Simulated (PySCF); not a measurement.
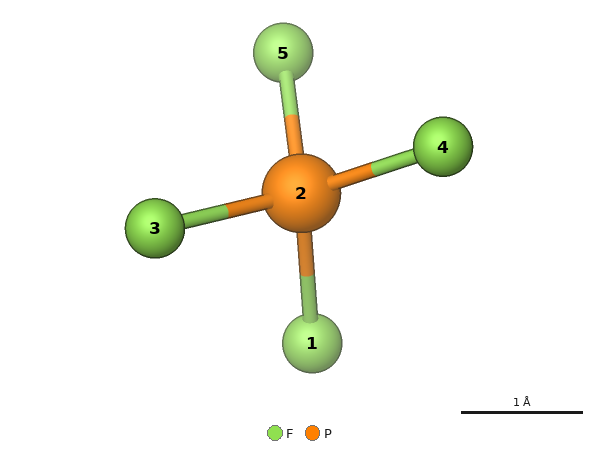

Orthographic view. Distant atoms are faded towards the background colour. State: charge +1, singlet. Geometry: a frame of a GFN2-xTB molecular-dynamics simulation, not a minimum.

Write a Z-matrix (Å, degrees) in the order of the atom numbers, with these reference atoms: 2 to 1; 3 to 2, 1; 4 to 2, 3, 1; 5 to 2, 3, 1.

```
F  
P    1   1.499
F    2   1.478   1   100.5
F    2   1.499   3   113.2   1  -127.6
F    2   1.498   3   113.7   1   115.1
```

Time and hardware: the PBE0/pcSseg-1 NMR shielding run behind this (5 atoms in its input) took 9.8 s on one thread (processor not recorded).
